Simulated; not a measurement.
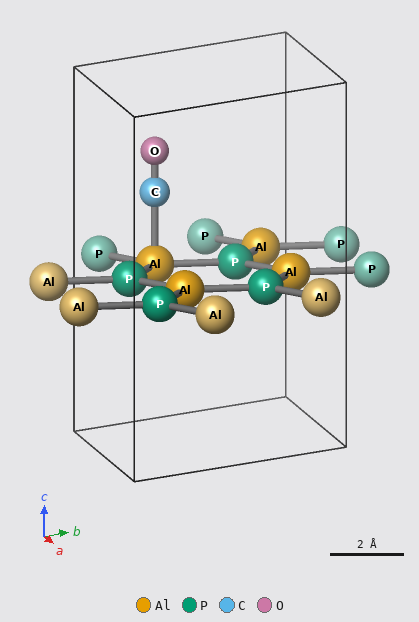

**Figure 1.** The starting structure (ball-and-stick view of the cell of the calculation, with the vacuum cut short, seen slightly off an axis; neighbours outside the cell are drawn fainter). An atom can appear more than once, as a periodic image. Near neighbours in the periodic cell (some may lie outside the picture): Al has 1 C at 2.02 Å and 3 P at 2.27 Å; Al has 3 P at 2.27 Å; P has 3 Al at 2.27 Å; C has 1 Al at 2.02 Å and 1 O at 1.15 Å; O has 1 C at 1.15 Å.

## Geometry relaxation of Al$_{4}$P$_{4}$CO (part 1 of 2)

- system: Al$_{4}$P$_{4}$CO (slab, 10 atoms in the cell)
- method: DFT PBE+D3(BJ), scalar-relativistic, plane waves, PAW, PAW set soft_1, no spin polarisation

The input holds or restrains some coordinates. Forces given for the steps count only the free coordinates.

Input file
```yaml
crystal:
  lattice:
    - [7.8526112915, -1.0e-10, 0.0]
    - [-3.9263056457, 6.8005608646, 0.0]
    - [0.0, 0.0, 16.6587508995]
  atoms:
    - { symbol: Al, position: [0.1666666667, 0.3333333333, 0.2406393447] }
    - { symbol: Al, position: [0.1666666667, 0.8333333333, 0.2406393447] }
    - { symbol: Al, position: [0.6666666667, 0.3333333333, 0.2406393447] }
    - { symbol: Al, position: [0.6666666667, 0.8333333333, 0.2406393447] }
    - { symbol: P, position: [0.3333333333, 0.1666666667, 0.2401140412] }
    - { symbol: P, position: [0.3333333333, 0.6666666667, 0.2401140412] }
    - { symbol: P, position: [0.8333333333, 0.1666666667, 0.2401140412] }
    - { symbol: P, position: [0.8333333333, 0.6666666667, 0.2401140412] }
    - { symbol: C, position: [0.1666666667, 0.3333333333, 0.3618969355] }
    - { symbol: O, position: [0.1666666667, 0.3333333333, 0.4309297223] }
basis:
  ecutwfc: 420
kpoints:
  mp_grid: { grid: [6, 6, 1] }
hamiltonian:
  xc: pbe
  pseudopotentials: { kind: paw, paw: { folder: soft_1 } }
  dispersion: d3bj
scf:
  occupations: { method: gaussian, width: 0.05 }
output:
  forces: true
  eigenvalues: true
relax:
  adjacent_minimum: "off"
  f_tol: 0.025
  max_steps: 16
  constraints: [{ sites: [0, 1, 2, 3, 4, 5, 6, 7] }, { sites: [8, 9], fix: xy }]
efield:
  axis: 3
  dipole_correction: true
  ramp_width: 0.04
```

Hardware: 1 thread of Arm Neoverse V2, 24 GiB of memory available, shared host.

Run as:
```bash
dft run input.yaml --threads 1 --pin off --max-ram 3072MiB --backend cpu --events-out ev --progress --plain --runs-dir out
```

Output
```
Engine: dft, aarch64-unknown-linux-gnu
Pseudopotentials: kind: paw
Pseudopotential: Al, paw, valence charge 3, recommended cutoff 420 eV (normal), [file]
Pseudopotential: P, paw, valence charge 5, recommended cutoff 420 eV (normal), [file]
Pseudopotential: C, paw, valence charge 4, recommended cutoff 420 eV (normal), [file]
Pseudopotential: O, paw, valence charge 6, recommended cutoff 420 eV (normal), [file]
Functional definition: PBE
  parameter kappa = 0.804
  parameter beta = 0.06672455060314922
  exchange = pbe_x(kappa = kappa, mu = beta*pi^2/3)
  correlation = pbe_c(beta = beta)
Crystal: 10 atoms, lattice volume = 889.613 Å³
Basis set: ecut = 420 eV, 17329 PW (Γ), exchange–correlation on 108×108×240 points (8 copies of the dense FFT grid, shifted against one another)
Bands: 31, of which v1, the nominal top of the filled ones, is band 21 counted from 1 (20 counted from 0)
Symmetry: 6 space group operations
Space group: P3m1 (ITA 156), of the structure as read, at distance tolerance 9.6e-5 Å
k-points: 7 of 36 (time reversal used)
Non-local potential: Al, projectors of the file, l = 0: 2, l = 1: 2, l = 2: 1
Non-local potential: P, projectors of the file, l = 0: 2, l = 1: 2, l = 2: 1
Non-local potential: C, projectors of the file, l = 0: 2, l = 1: 2, l = 2: 1
Non-local potential: O, projectors of the file, l = 0: 2, l = 1: 2, l = 2: 1
PAW form: soft (Blöchl's): semilocal exchange-correlation on the pseudo side does not see the compensation charge
PAW one-centre angular grid: Al, 110 points (default); XC on 64 Gauss nodes
PAW one-centre angular grid: P, 110 points (default); XC on 64 Gauss nodes
PAW one-centre angular grid: C, 110 points (default); XC on 64 Gauss nodes
PAW one-centre angular grid: O, 110 points (default); XC on 64 Gauss nodes
Initial density: superposition of atomic densities (neutral atoms: chi_scale 0, normalization atom)
Initial wavefunctions: pseudopotential atomic-orbital guess
Functional: x = pbe(κ = 0.804, μ = 0.2195149727645171), c = pbe(β = 0.06672455060314922)
SCF iter   1: F=—  HF=-5994.887698 eV  |F-HF|=—  |Δ(HF+E_count)|=         —  Δρ=2.98e-2  dr2=1.07e1  ethr=3.10e-3  p=0.000 e·Å  D=1.81e-7 V/Å  ΔV_dip=-0.00 eV  dr2_dipole=2.83e-6  V_vac-E_F(+/−)=6.22/6.22 eV  ⟨swp⟩=11.1  Hψ=1502  notcnv=0
efield: sawtooth ramp at fractional position 0.8155 (placed from the atoms, in the widest stretch of the axis that holds none; the zero of the levels goes with the place), width 0.0400; the density the first Hamiltonian is built on has a dipole p = 0.000 e·Å; the dipole correction subtracts the counter field D = 1.81e-7 V/Å, which shifts the + side's vacuum level by -0.00 eV against the − side's; the planar-averaged density in the ramp window peaks in size at 2.0e-7 e/Å³
preconditioner: auto → Resta (q_TF=auto, 1.640 Å⁻¹)  ε∞=1.8  [insulator: Δε(μ)=2.458 eV  Ē_g=8.744 eV  σ=0.050 eV  W_gap=1.00  n_scr=56 (ndim 8)  ℏωp=7.9 eV  f_vac=0.634  D(μ)=0.00/eV (n_scr^D=0)  ε∞_Penn≈1.8  vacuum switching on, ρ_ref=5.5e-3 e/Å³]
SCF iter   2: F=—  HF=-5991.854773 eV  |F-HF|=—  |Δ(HF+E_count)|=    3.03e0  Δρ=1.33e-2  dr2=1.28e0  ethr=3.10e-3  p=-0.017 e·Å  D=-3.37e-3 V/Å  ΔV_dip=0.06 eV  dr2_dipole=7.04e-3  V_vac-E_F(+/−)=5.04/4.98 eV  ⟨swp⟩=3.0  Hψ=522  notcnv=0  defer=19
SCF iter   3: F=—  HF=-5991.748495 eV  |F-HF|=—  |Δ(HF+E_count)|=   1.06e-1  Δρ=1.01e-2  dr2=8.85e-1  ethr=3.04e-3  p=0.102 e·Å  D=2.07e-2 V/Å  ΔV_dip=-0.34 eV  dr2_dipole=1.62e-2  V_vac-E_F(+/−)=4.33/4.67 eV  ⟨swp⟩=2.3  Hψ=398  notcnv=0  defer=19
SCF iter   4: F=—  HF=-5991.582767 eV  |F-HF|=—  |Δ(HF+E_count)|=   1.66e-1  Δρ=3.35e-3  dr2=7.45e-2  ethr=2.11e-3  p=0.009 e·Å  D=1.76e-3 V/Å  ΔV_dip=-0.03 eV  dr2_dipole=1.82e-3  V_vac-E_F(+/−)=4.47/4.50 eV  ⟨swp⟩=2.1  Hψ=477  notcnv=0  defer=16
SCF iter   5: F=—  HF=-5991.576513 eV  |F-HF|=—  |Δ(HF+E_count)|=   6.25e-3  Δρ=6.25e-4  dr2=4.77e-3  ethr=1.77e-4  p=0.038 e·Å  D=7.65e-3 V/Å  ΔV_dip=-0.13 eV  dr2_dipole=4.00e-4  V_vac-E_F(+/−)=4.34/4.46 eV  ⟨swp⟩=2.4  Hψ=442  notcnv=0  defer=16
SCF iter   6: F=—  HF=-5991.576934 eV  |F-HF|=—  |Δ(HF+E_count)|=   4.21e-4  Δρ=2.49e-4  dr2=7.56e-4  ethr=1.13e-5  p=0.019 e·Å  D=3.95e-3 V/Å  ΔV_dip=-0.07 eV  dr2_dipole=4.18e-5  V_vac-E_F(+/−)=4.35/4.41 eV  ⟨swp⟩=2.1  Hψ=292  notcnv=0  defer=16
SCF iter   7: F=—  HF=-5991.577146 eV  |F-HF|=—  |Δ(HF+E_count)|=   2.12e-4  Δρ=7.84e-5  dr2=6.29e-5  ethr=1.80e-6  p=0.022 e·Å  D=4.56e-3 V/Å  ΔV_dip=-0.08 eV  dr2_dipole=1.04e-7  V_vac-E_F(+/−)=4.34/4.41 eV  ⟨swp⟩=2.0  Hψ=296  notcnv=0  defer=16
SCF iter   8: F=-5991.577198 eV  HF=-5991.577195 eV  |F-HF|=2.27e-6  |Δ(HF+E_count)|=   4.91e-5  Δρ=2.01e-5  dr2=4.61e-6  ethr=3.72e-8  p=0.022 e·Å  D=4.49e-3 V/Å  ΔV_dip=-0.07 eV  dr2_dipole=3.32e-8  V_vac-E_F(+/−)=4.33/4.41 eV  ⟨swp⟩=18.6  Hψ=1554  notcnv=0
SCF 1 converged in 8 iterations: F = -5991.577198 eV  dr2 = 4.61e-6
  greatest PAW one-centre occupation: 0.890 electrons in one spin orbital (limit 2), on the O atom at site 9 (counted from 0), in its partial waves of l = 0
relax step   1: F+E_penalty+E_count = -5991.57719774 eV  Δ(F+E_penalty+E_count) = +0.000e0 eV  max|allowed force component| = 1.233e0 eV/Å  Δτ_max = 0.0000 Å  (8 SCF iters, dr2 threshold 1.56e-5 eV, accepted)
Initial density: handed on by an earlier stage of this run
Initial wavefunctions: those handed on with the density
iter 1 solved again at ethr=2.38e-5 eV; its pass at ethr=3.10e-3 eV (dr2=1.00e-2 eV) is discarded
SCF iter   1: F=—  HF=-5991.597489 eV  |F-HF|=—  |Δ(HF+E_count)|=         —  Δρ=2.00e-3  dr2=1.06e-2  ethr=2.38e-5  p=0.022 e·Å  D=4.49e-3 V/Å  ΔV_dip=-0.07 eV  dr2_dipole=6.27e-5  V_vac-E_F(+/−)=4.32/4.40 eV  ⟨swp⟩=1.6  Hψ=798  notcnv=0  defer=21
efield: sawtooth ramp at fractional position 0.8155 (handed on by an earlier solve), width 0.0400; the density the first Hamiltonian is built on has a dipole p = 0.022 e·Å; the dipole correction subtracts the counter field D = 4.49e-3 V/Å, which shifts the + side's vacuum level by -0.07 eV against the − side's; the planar-averaged density in the ramp window peaks in size at 6.6e-7 e/Å³
preconditioner: auto → Resta (q_TF=auto, 1.640 Å⁻¹)  ε∞=1.9  [insulator: Δε(μ)=2.097 eV  Ē_g=8.207 eV  σ=0.050 eV  W_gap=1.00  n_scr=56 (ndim 8)  ℏωp=7.9 eV  f_vac=0.665  D(μ)=0.00/eV (n_scr^D=0)  ε∞_Penn≈1.9  vacuum switching on, ρ_ref=4.9e-3 e/Å³]
SCF iter   2: F=—  HF=-5991.596121 eV  |F-HF|=—  |Δ(HF+E_count)|=   1.37e-3  Δρ=9.94e-4  dr2=2.93e-3  ethr=2.38e-5  p=0.029 e·Å  D=6.00e-3 V/Å  ΔV_dip=-0.10 eV  dr2_dipole=5.84e-6  V_vac-E_F(+/−)=4.31/4.41 eV  ⟨swp⟩=2.0  Hψ=268  notcnv=0  defer=21
SCF iter   3: F=—  HF=-5991.596018 eV  |F-HF|=—  |Δ(HF+E_count)|=   1.03e-4  Δρ=5.39e-4  dr2=1.62e-3  ethr=6.98e-6  p=0.033 e·Å  D=6.81e-3 V/Å  ΔV_dip=-0.11 eV  dr2_dipole=1.66e-5  V_vac-E_F(+/−)=4.29/4.41 eV  ⟨swp⟩=2.0  Hψ=281  notcnv=0  defer=21
SCF iter   4: F=—  HF=-5991.595771 eV  |F-HF|=—  |Δ(HF+E_count)|=   2.46e-4  Δρ=9.85e-5  dr2=1.13e-4  ethr=3.86e-6  p=0.030 e·Å  D=6.09e-3 V/Å  ΔV_dip=-0.10 eV  dr2_dipole=1.41e-5  V_vac-E_F(+/−)=4.30/4.40 eV  ⟨swp⟩=2.0  Hψ=259  notcnv=0  defer=21
SCF iter   5: F=-5991.595745 eV  HF=-5991.595746 eV  |F-HF|=3.03e-7  |Δ(HF+E_count)|=   2.58e-5  Δρ=2.53e-5  dr2=3.14e-6  ethr=2.26e-7  p=0.032 e·Å  D=6.59e-3 V/Å  ΔV_dip=-0.11 eV  dr2_dipole=6.59e-10  V_vac-E_F(+/−)=4.30/4.41 eV  ⟨swp⟩=12.0  Hψ=1264  notcnv=0
SCF 2 converged in 5 iterations: F = -5991.595745 eV  dr2 = 3.14e-6
relax step   2: F+E_penalty+E_count = -5991.59574539 eV  Δ(F+E_penalty+E_count) = -1.855e-2 eV  max|allowed force component| = 5.232e-1 eV/Å  Δτ_max = 0.0327 Å  (5 SCF iters, dr2 threshold 9.50e-5 eV, accepted)
SCF iter   1: F=—  HF=-5991.616509 eV  |F-HF|=—  |Δ(HF+E_count)|=         —  Δρ=3.71e-3  dr2=3.61e-2  ethr=1.01e-3  p=0.032 e·Å  D=6.59e-3 V/Å  ΔV_dip=-0.11 eV  dr2_dipole=7.54e-5  V_vac-E_F(+/−)=4.28/4.39 eV  ⟨swp⟩=3.3  Hψ=576  notcnv=0  defer=21
efield: sawtooth ramp at fractional position 0.8155 (handed on by an earlier solve), width 0.0400; the density the first Hamiltonian is built on has a dipole p = 0.032 e·Å; the dipole correction subtracts the counter field D = 6.59e-3 V/Å, which shifts the + side's vacuum level by -0.11 eV against the − side's; the planar-averaged density in the ramp window peaks in size at 7.7e-7 e/Å³
preconditioner: auto → Resta (q_TF=auto, 1.640 Å⁻¹)  ε∞=1.9  [insulator: Δε(μ)=2.141 eV  Ē_g=8.203 eV  σ=0.050 eV  W_gap=1.00  n_scr=56 (ndim 8)  ℏωp=7.9 eV  f_vac=0.664  D(μ)=0.00/eV (n_scr^D=0)  ε∞_Penn≈1.9  vacuum switching on, ρ_ref=4.9e-3 e/Å³]
SCF iter   2: F=—  HF=-5991.610826 eV  |F-HF|=—  |Δ(HF+E_count)|=   5.68e-3  Δρ=1.96e-3  dr2=1.03e-2  ethr=8.58e-5  p=0.040 e·Å  D=8.13e-3 V/Å  ΔV_dip=-0.14 eV  dr2_dipole=3.25e-7  V_vac-E_F(+/−)=4.28/4.41 eV  ⟨swp⟩=2.0  Hψ=447  notcnv=0  defer=21
SCF iter   3: F=—  HF=-5991.610407 eV  |F-HF|=—  |Δ(HF+E_count)|=   4.19e-4  Δρ=9.65e-4  dr2=5.03e-3  ethr=2.46e-5  p=0.043 e·Å  D=8.68e-3 V/Å  ΔV_dip=-0.14 eV  dr2_dipole=1.52e-5  V_vac-E_F(+/−)=4.26/4.40 eV  ⟨swp⟩=2.0  Hψ=363  notcnv=0  defer=21
SCF iter   4: F=—  HF=-5991.609700 eV  |F-HF|=—  |Δ(HF+E_count)|=   7.08e-4  Δρ=2.13e-4  dr2=5.07e-4  ethr=1.20e-5  p=0.037 e·Å  D=7.60e-3 V/Å  ΔV_dip=-0.13 eV  dr2_dipole=6.03e-5  V_vac-E_F(+/−)=4.27/4.40 eV  ⟨swp⟩=2.0  Hψ=262  notcnv=0  defer=21
SCF iter   5: F=—  HF=-5991.609584 eV  |F-HF|=—  |Δ(HF+E_count)|=   1.15e-4  Δρ=5.00e-5  dr2=9.14e-6  ethr=1.21e-6  p=0.042 e·Å  D=8.50e-3 V/Å  ΔV_dip=-0.14 eV  dr2_dipole=2.21e-7  V_vac-E_F(+/−)=4.26/4.41 eV  ⟨swp⟩=2.3  Hψ=326  notcnv=0  defer=21
SCF iter   6: F=-5991.609584 eV  HF=-5991.609585 eV  |F-HF|=8.38e-7  |Δ(HF+E_count)|=   2.25e-7  Δρ=1.29e-5  dr2=1.48e-6  ethr=2.18e-8  p=0.042 e·Å  D=8.60e-3 V/Å  ΔV_dip=-0.14 eV  dr2_dipole=4.67e-8  V_vac-E_F(+/−)=4.26/4.41 eV  ⟨swp⟩=14.9  Hψ=1252  notcnv=0
SCF 3 converged in 6 iterations: F = -5991.609584 eV  dr2 = 1.48e-6
  greatest PAW one-centre occupation: 0.891 electrons in one spin orbital (limit 2), on the O atom at site 9 (counted from 0), in its partial waves of l = 0
relax step   3: F+E_penalty+E_count = -5991.60958368 eV  Δ(F+E_penalty+E_count) = -1.384e-2 eV  max|allowed force component| = 1.657e-1 eV/Å  Δτ_max = 0.0610 Å  (6 SCF iters, dr2 threshold 1.71e-5 eV, accepted)
SCF iter   1: F=—  HF=-5991.610718 eV  |F-HF|=—  |Δ(HF+E_count)|=         —  Δρ=9.64e-4  dr2=2.32e-3  ethr=5.38e-5  p=0.042 e·Å  D=8.60e-3 V/Å  ΔV_dip=-0.14 eV  dr2_dipole=4.76e-6  V_vac-E_F(+/−)=4.26/4.40 eV  ⟨swp⟩=2.4  Hψ=529  notcnv=0  defer=17
efield: sawtooth ramp at fractional position 0.8155 (handed on by an earlier solve), width 0.0400; the density the first Hamiltonian is built on has a dipole p = 0.042 e·Å; the dipole correction subtracts the counter field D = 8.60e-3 V/Å, which shifts the + side's vacuum level by -0.14 eV against the − side's; the planar-averaged density in the ramp window peaks in size at 7.4e-7 e/Å³
preconditioner: auto → Resta (q_TF=auto, 1.640 Å⁻¹)  ε∞=1.9  [insulator: Δε(μ)=2.137 eV  Ē_g=8.198 eV  σ=0.050 eV  W_gap=1.00  n_scr=56 (ndim 8)  ℏωp=7.9 eV  f_vac=0.664  D(μ)=0.00/eV (n_scr^D=0)  ε∞_Penn≈1.9  vacuum switching on, ρ_ref=4.9e-3 e/Å³]
SCF iter   2: F=—  HF=-5991.610333 eV  |F-HF|=—  |Δ(HF+E_count)|=   3.85e-4  Δρ=5.00e-4  dr2=6.55e-4  ethr=5.54e-6  p=0.044 e·Å  D=9.00e-3 V/Å  ΔV_dip=-0.15 eV  dr2_dipole=1.49e-6  V_vac-E_F(+/−)=4.26/4.41 eV  ⟨swp⟩=2.0  Hψ=329  notcnv=0  defer=17
SCF iter   3: F=—  HF=-5991.610329 eV  |F-HF|=—  |Δ(HF+E_count)|=   3.88e-6  Δρ=2.61e-4  dr2=4.09e-4  ethr=1.56e-6  p=0.046 e·Å  D=9.42e-3 V/Å  ΔV_dip=-0.16 eV  dr2_dipole=4.37e-6  V_vac-E_F(+/−)=4.25/4.41 eV  ⟨swp⟩=2.0  Hψ=308  notcnv=0  defer=17
SCF iter   4: F=—  HF=-5991.610262 eV  |F-HF|=—  |Δ(HF+E_count)|=   6.78e-5  Δρ=3.95e-5  dr2=1.65e-5  ethr=9.74e-7  p=0.045 e·Å  D=9.08e-3 V/Å  ΔV_dip=-0.15 eV  dr2_dipole=2.10e-6  V_vac-E_F(+/−)=4.25/4.40 eV  ⟨swp⟩=2.0  Hψ=265  notcnv=0  defer=17
SCF iter   5: F=-5991.610258 eV  HF=-5991.610258 eV  |F-HF|=1.15e-7  |Δ(HF+E_count)|=   4.01e-6  Δρ=1.20e-5  dr2=5.65e-7  ethr=6.57e-9  p=0.046 e·Å  D=9.26e-3 V/Å  ΔV_dip=-0.15 eV  dr2_dipole=7.47e-9  V_vac-E_F(+/−)=4.25/4.41 eV  ⟨swp⟩=12.3  Hψ=1288  notcnv=0
SCF 4 converged in 5 iterations: F = -5991.610258 eV  dr2 = 5.65e-7
relax step   4: F+E_penalty+E_count = -5991.61025756 eV  Δ(F+E_penalty+E_count) = -6.739e-4 eV  max|allowed force component| = 1.651e-2 eV/Å  Δτ_max = 0.0157 Å  (5 SCF iters, dr2 threshold 2.76e-6 eV, accepted)
iter 1 solved again at ethr=1.34e-9 eV; its pass at ethr=3.10e-3 eV (dr2=5.63e-7 eV) is discarded
```
